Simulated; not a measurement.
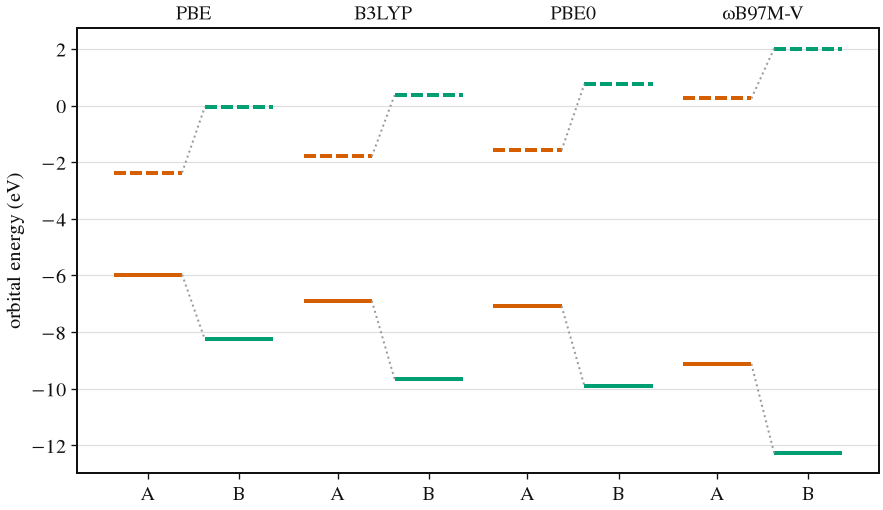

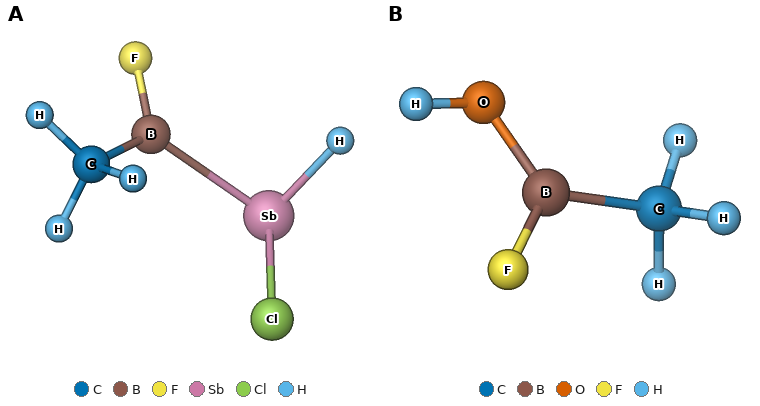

One change: A, CH₄BClFSb (SMILES C[B](F)[SbH][Cl]), becomes B, CH₄BFO (SMILES CB(O)F). SbHCl (bound through Sb) on B is replaced by OH. HOMO (solid) and LUMO (dashed) computed in def2-TZVPP at PBE0-D4/def2-TZVP geometries, both minima by their frequencies, gas phase. Empty levels above zero depend strongly on the basis.

**What does the change do to HOMO and LUMO?**

PBE: the HOMO falls by 2.29 eV, the LUMO rises by 2.32 eV, and the separation goes from 3.60 to 8.21 eV. B3LYP: the HOMO falls by 2.77 eV, the LUMO rises by 2.17 eV, and the separation goes from 5.10 to 10.04 eV. PBE0: the HOMO falls by 2.81 eV, the LUMO rises by 2.34 eV, and the separation goes from 5.50 to 10.65 eV. ωB97M-V: the HOMO falls by 3.15 eV, the LUMO rises by 1.76 eV, and the separation goes from 9.37 to 14.29 eV.

**Do the functionals agree on the effect?**

They agree on the direction for both levels; the HOMO shift lies between −3.15 and −2.29 eV and the LUMO shift between 1.76 and 2.34 eV, while the separations themselves differ by up to 6.1 eV between functionals.

Known limits of this run: core potentials past krypton; spin-orbit coupling is left out, and with Sb it can shift these values; one conformer of each flexible molecule.
